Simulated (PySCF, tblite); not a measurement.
# C₅H₇N₃O, a solvent cluster: infrared bands, interaction energy, NMR shifts and electronic excitations

Aim: the infrared bands, interaction energy, NMR shifts and electronic excitations of `N=C=O` with 2 × `CC#N`.

Programs: tblite 0.8.0 and PySCF 2.14.0. All values are calculated, for the isolated system unless a continuum is named. Atoms count from 0, parts from 1.

## 1. The system as given

16 atoms, charge 0, multiplicity 1; geometry: rigid parts in contact. Parts: 1 = atoms 0–3, `N=C=O`, charge 0; 2 = atoms 4–9, `CC#N`, charge 0; 3 = atoms 10–15, `CC#N`, charge 0.

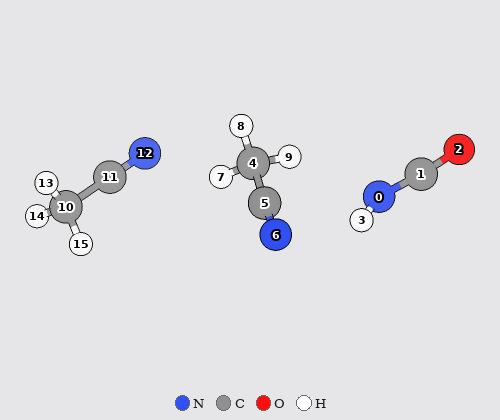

The starting geometry (nitrogen blue, carbon grey, oxygen red, hydrogen white), atoms numbered.

## 2. Bringing the parts together with GFN2-xTB

What the job is given:

```
{"job": {"kind": "dock", "xc": "GFN2-xTB", "basis": "xTB"}, "charge": 0, "multiplicity": 1, "parts": [{"atoms": "0-3", "charge": 0, "multiplicity": 1}, {"atoms": "4-9", "charge": 0, "multiplicity": 1}, {"atoms": "10-15", "charge": 0, "multiplicity": 1}]}
N     -0.598808     0.221903     0.064655
C      0.567548     0.001469    -0.043623
O      1.719946    -0.058743    -0.011079
H     -1.424136    -0.174204    -0.328339
C     -2.816936     0.148096     2.427667
C     -3.323552    -0.470007     1.244534
N     -3.682124    -0.963665     0.275295
H     -3.481691     0.948287     2.755962
H     -2.730273    -0.590298     3.224255
H     -1.834151     0.562302     2.205643
C     -7.098174     1.398537     4.232622
C     -5.681538     1.569718     4.360812
N     -4.550585     1.705684     4.461078
H     -7.411507     0.516748     4.790917
H     -7.608748     2.276497     4.627077
H     -7.357804     1.271386     3.181528
```

Method: GFN2-xTB search for minima from random contacts, gas phase.

On the command line:

```
$ OMP_NUM_THREADS=1 python cluster_run.py task.json out
```

This one command runs all jobs of the session in turn.

The log of the run:

```text
step      E/eV     max force
  0    -735.38560    0.116
  1    -735.38602    0.155
  2    -735.38676    0.246
  3    -735.38805    0.165
  4    -735.38885    0.318
  5    -735.38918    0.218
  6    -735.38990    0.057
  7    -735.39031    0.055
  8    -735.39111    0.195
  9    -735.39112    0.361
 10    -735.39203    0.090
 11    -735.39244    0.105
 12    -735.39309    0.122
 13    -735.39378    0.169
 14    -735.39509    0.177
 15    -735.39706    0.127
 16    -735.39956    0.165
 17    -735.40164    0.153
 18    -735.40315    0.133
 19    -735.40428    0.110
 20    -735.40508    0.070
 21    -735.40569    0.077
 22    -735.40624    0.071
 23    -735.40688    0.084
 24    -735.40768    0.081
 25    -735.40852    0.071
 26    -735.40913    0.060
 27    -735.40954    0.058
 28    -735.40982    0.058
 29    -735.41014    0.062
 30    -735.41075    0.109
 31    -735.41165    0.136
 32    -735.41278    0.122
 33    -735.41419    0.103
 34    -735.41651    0.131
 35    -735.42025    0.153
 36    -735.42411    0.168
 37    -735.42614    0.103
 38    -735.42701    0.091
 39    -735.42762    0.107
 40    -735.42786    0.056
 41    -735.42799    0.052
 42    -735.42811    0.046
 43    -735.42867    0.047
 44    -735.42906    0.049
 45    -735.42955    0.060
 46    -735.43015    0.078
 47    -735.43105    0.082
 48    -735.43198    0.087
 49    -735.43274    0.083
 50    -735.43339    0.082
 51    -735.43397    0.081
 52    -735.43474    0.057
 53    -735.43547    0.064
 54    -735.43592    0.059
 55    -735.43569    0.184
 56    -735.43656    0.062
 57    -735.43687    0.049
 58    -735.43761    0.047
 59    -735.43771    0.031
 60    -735.43780    0.030
 61    -735.43789    0.036
 62    -735.43803    0.026
 63    -735.43814    0.031
 64    -735.43832    0.085
 65    -735.43853    0.167
 66    -735.43899    0.070
 67    -735.44037    0.196
 68    -735.44152    0.218
 69    -735.44238    0.138
 70    -735.44315    0.209
 71    -735.44376    0.177
 72    -735.44463    0.118
 73    -735.44492    0.128
 74    -735.44522    0.091
 75    -735.44539    0.045
 76    -735.44555    0.035
 77    -735.44590    0.039
 78    -735.44627    0.062
 79    -735.44669    0.102
 80    -735.44713    0.119
 81    -735.44785    0.114
 82    -735.44851    0.141
 83    -735.44972    0.117
 84    -735.45047    0.099
 85    -735.45162    0.166
 86    -735.45229    0.130
 87    -735.45247    0.375
 88    -735.45379    0.199
 89    -735.45422    0.074
 90    -735.45456    0.049
 91    -735.45504    0.043
 92    -735.45529    0.059
 93    -735.45562    0.056
 94    -735.45588    0.092
 95    -735.45615    0.057
 96    -735.45648    0.061
 97    -735.45668    0.086
 98    -735.45715    0.107
 99    -735.45754    0.086
100    -735.45815    0.068
101    -735.45908    0.082
102    -735.46048    0.132
103    -735.46344    0.349
104    -735.46579    0.493
105    -735.46809    0.570
106    -735.47166    1.106
107    -735.47396    0.770
108    -735.49268    0.410
109    -735.49351    0.796
110    -735.48646    0.995
111    -735.50726    0.520
112    -735.51610    0.258
113    -735.51718    0.851
114    -735.52897    0.242
115    -735.53651    0.267
116    -735.54177    0.485
117    -735.54396    0.734
118    -735.54867    0.297
119    -735.54989    0.188
120    -735.55279    0.141
121    -735.55529    0.254
122    -735.55726    0.167
123    -735.55922    0.113
124    -735.56070    0.152
125    -735.56167    0.110
126    -735.56265    0.129
127    -735.56372    0.137
128    -735.56473    0.154
129    -735.56557    0.164
130    -735.56644    0.185
131    -735.56748    0.138
132    -735.56875    0.147
133    -735.56983    0.248
134    -735.57078    0.231
135    -735.57154    0.105
136    -735.57232    0.107
137    -735.57307    0.142
138    -735.57388    0.145
139    -735.57493    0.192
140    -735.57548    0.216
141    -735.57653    0.114
142    -735.57696    0.045
143    -735.57733    0.105
144    -735.57749    0.044
145    -735.57771    0.027
146    -735.57789    0.033
147    -735.57799    0.027
148    -735.57806    0.022
149    -735.57813    0.022
150    -735.57820    0.026
151    -735.57831    0.032
152    -735.57845    0.034
153    -735.57866    0.041
154    -735.57891    0.044
155    -735.57916    0.056
156    -735.57935    0.049
157    -735.57954    0.068
158    -735.57986    0.057
159    -735.58028    0.093
160    -735.58064    0.075
161    -735.58122    0.045
162    -735.58140    0.063
163    -735.58162    0.067
164    -735.58162    0.211
165    -735.58197    0.034
166    -735.58208    0.027
167    -735.58231    0.047
168    -735.58241    0.035
169    -735.58259    0.024
170    -735.58266    0.043
171    -735.58270    0.019
172    -735.58272    0.017
173    -735.58276    0.040
174    -735.58283    0.030
175    -735.58295    0.036
176    -735.58305    0.015
177    -735.58314    0.031
178    -735.58323    0.055
179    -735.58331    0.068
180    -735.58348    0.045
181    -735.58380    0.044
182    -735.58403    0.139
183    -735.58450    0.062
184    -735.58492    0.059
185    -735.58515    0.251
186    -735.58553    0.295
187    -735.58611    0.071
188    -735.58646    0.068
189    -735.58677    0.127
190    -735.58713    0.057
191    -735.58746    0.055
192    -735.58779    0.088
193    -735.58801    0.085
194    -735.58824    0.058
195    -735.58851    0.059
196    -735.58877    0.059
197    -735.58895    0.055
198    -735.58907    0.036
199    -735.58916    0.022
200    -735.58921    0.014

distinct minima (kcal/mol above the lowest): 0.00 0.97 1.77
binding energy -10.467 kcal/mol
```

Wall time 3.3 s (1 thread of Arm Neoverse V1, shared host).

Step by step:

```
step  energy from step 0 (eV)  largest force (eV/Å)
   0                   0.0000                0.1164
   8                  -0.0055                0.1942
  16                  -0.0140                0.1653
  24                  -0.0221                0.0818
  32                  -0.0272                0.1223
  40                  -0.0423                0.0565
  48                  -0.0464                0.0863
  56                  -0.0510                0.0620
  64                  -0.0527                0.0855
  72                  -0.0590                0.1180
  80                  -0.0615                0.1191
  88                  -0.0682                0.1984
  96                  -0.0709                0.0611
 104                  -0.0802                0.4935
 112                  -0.1305                0.2577
 120                  -0.1672                0.1403
 128                  -0.1791                0.1548
 136                  -0.1867                0.1071
 144                  -0.1919                0.0440
 152                  -0.1929                0.0333
 160                  -0.1950                0.0755
 168                  -0.1968                0.0348
 176                  -0.1975                0.0158
 184                  -0.1993                0.0594
 192                  -0.2022                0.0882
 200                  -0.2036                0.0139
```

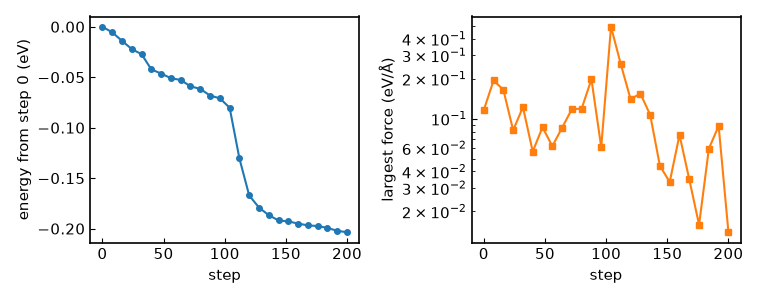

Energy and largest force along the relaxation.

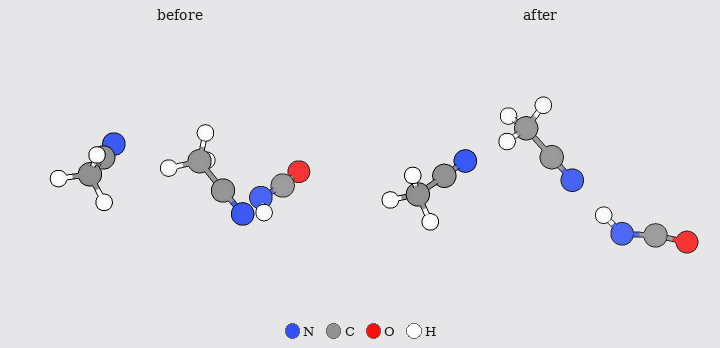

The geometry before (left) and after (right).

Distances of close pairs at the start and the end, largest changes first:

```
   bond  before (Å)  after (Å)  change (Å)
  N0–H3       0.996      1.007      +0.011
  N0–C1       1.192      1.185      -0.007
  C1–O2       1.154      1.161      +0.006
  C5–N6       1.145      1.144      -0.001
  C4–C5       1.428      1.427      -0.001
C10–H15       1.090      1.090      -0.001
C10–C11       1.433      1.432      -0.000
C11–N12       1.144      1.143      -0.000
```

Contacts between the parts in the structure taken on (a selection, picked against the atoms' radii; other short pairs can be missing):

```
   atoms  distance (Å)  kind (by distance and angle)  angle (°)
 H3···N6          1.79                 hydrogen bond        177
H7···N12          2.11            weak hydrogen bond        173
```

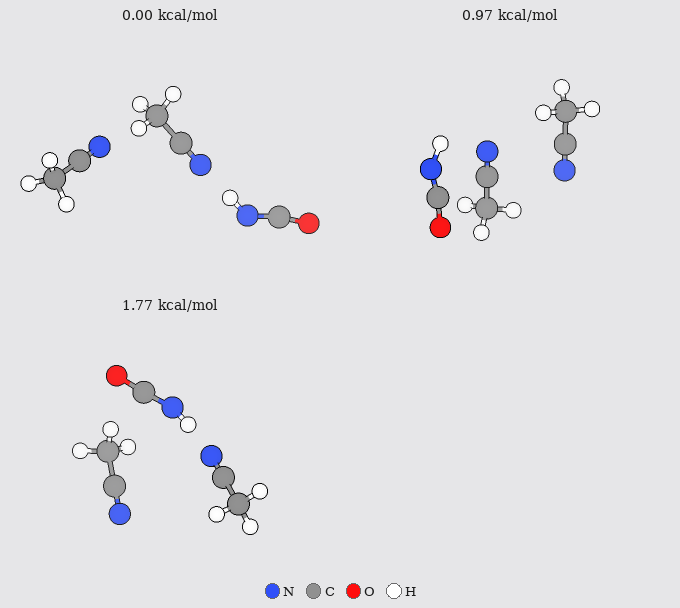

The minima found from 3 starts, with xTB energies counted from the lowest.

## 3. Infrared spectrum: GFN2-xTB

What the job is given:

```
{"job": {"kind": "ir", "xc": "GFN2-xTB", "basis": "xTB"}, "charge": 0, "multiplicity": 1, "parts": [{"atoms": "0-3", "charge": 0, "multiplicity": 1}, {"atoms": "4-9", "charge": 0, "multiplicity": 1}, {"atoms": "10-15", "charge": 0, "multiplicity": 1}]}
N     -0.381983     0.195074    -1.282671
C      0.356989    -0.474068    -1.924031
O      1.056493    -0.992941    -2.691420
H     -0.799380     0.193429    -0.366418
C     -2.312713     0.169981     3.719312
C     -1.849776     0.157317     2.369746
N     -1.473572     0.142617     1.289253
H     -3.382370     0.382896     3.737134
H     -2.128198    -0.802213     4.175333
H     -1.784657     0.940575     4.279616
C     -7.905292     1.533864     4.027654
C     -6.521890     1.162958     4.025590
N     -5.417200     0.868757     4.025955
H     -8.438120     0.952648     4.779616
H     -7.995034     2.595118     4.258099
H     -8.335830     1.337697     3.046237
```

Method: GFN2-xTB harmonic vibrations, gas phase.

The log of the run:

```text
mode    cm-1     km/mol
  1     -14.5      0.37
  2       7.3      2.22
  3      24.1      2.14
  4      31.9      7.08
  5      36.0      4.40
  6      37.3      4.66
  7      49.0      5.59
  8      86.1      4.72
  9     113.5     17.35
 10     135.5      2.12
 11     163.8     17.91
 12     385.5     13.48
 13     388.2      4.55
 14     388.9      5.38
 15     394.2      8.01
 16     413.5    155.49
 17     540.7     19.72
 18     626.3     25.77
 19     782.7    239.01
 20     991.9     11.00
 21     995.7     20.28
 22     996.5     18.02
 23     999.6     22.44
 24    1003.5      9.53
 25    1017.0      1.77
 26    1368.0     24.39
 27    1368.9     49.79
 28    1398.7     63.39
 29    1409.3     18.44
 30    1412.7     15.63
 31    1419.3     12.09
 32    1419.7     12.45
 33    2418.4    598.69
 34    2424.8    168.27
 35    2515.2    906.14
 36    3010.5    141.27
 37    3017.0      3.24
 38    3017.8      3.22
 39    3018.1      5.94
 40    3019.7      2.18
 41    3020.7      4.87
 42    3362.8   1756.94
```

Wall time 0.59 s (1 thread of Arm Neoverse V1, shared host); peak memory 0.19 GiB.

The strongest bands and the atoms that carry them:

```
cm⁻¹  km/mol                        atoms
 414   155.5    C1 38 %, H3 22 %, C5 10 %
 783   239.0                      H3 89 %
2418   598.7   C5 47 %, N6 30 %, C11 13 %
2425   168.3  C11 47 %, N12 30 %, C5 13 %
2515   906.1    C1 71 %, N0 14 %, O2 12 %
3363  1756.9                      H3 92 %
```

Strongest bands of the parts alone (cm⁻¹, km/mol): part 1: 686 (263), 2512 (969), 3637 (91); part 2: 998 (18), 1368 (23), 2423 (197); part 3: 998 (18), 1368 (23), 2423 (197).

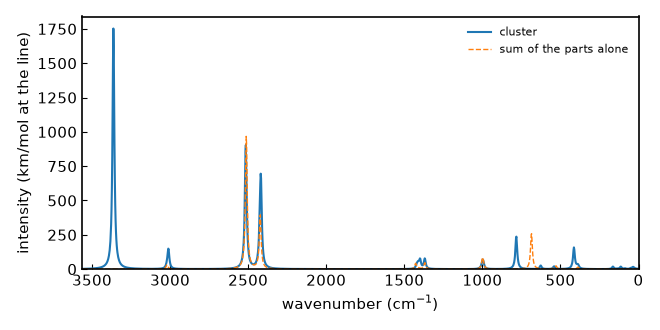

Infrared spectrum, unscaled, lines 14 cm⁻¹ wide, with the parts alone dashed.

On forming the cluster at 298.15 K and 1 atm (harmonic, kcal/mol): zero-point energy +1.39, all enthalpy terms beyond the electronic energy +1.80, −TΔS +17.01. 1 imaginary mode is left out of these sums, so they are rough.

(Part 1 of 4 ends here.)
